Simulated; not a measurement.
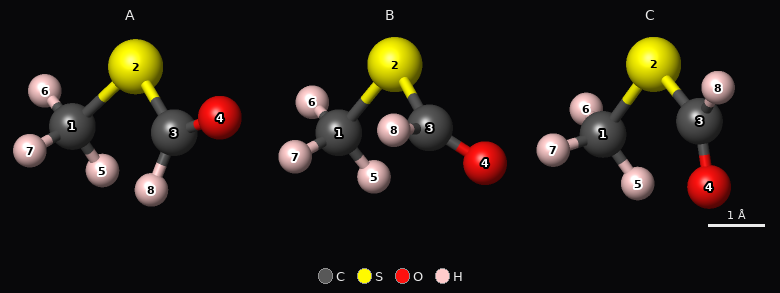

3 geometries from a converged minimum-energy path of C2H4OS, shuffled. A ball-and-stick model, seen from a free direction.

The calculation used RKS BHLYP/def2-SVP. Set-up: 5 movable images; climbing image; force threshold 0.05 eV/Å; iteration limit 60; starting path through a guess of the saddle point.

Question: Which frame is the top of the path?

Answer: B. In order along the path, whose images run from 0 to 6: C (image 1, +6.8 kJ/mol), B (image 3, +57.4 kJ/mol), A (image 6, +15.8 kJ/mol). The motion is a rotation about the S2–C3 bond by about 180°. No bond forms or breaks between the ends. Bond angles that change up to the highest image, for instance: C1–S2–C3 99.6° → 97.0°, S2–C3–H8 111.2° → 113.7°.

Cost: 3.9 min on 1 thread of Intel(R) Xeon(R) Platinum 8259CL CPU @ 2.50GHz (Skylake/Cascade Lake), on a shared host, peak memory 0.17 GiB.
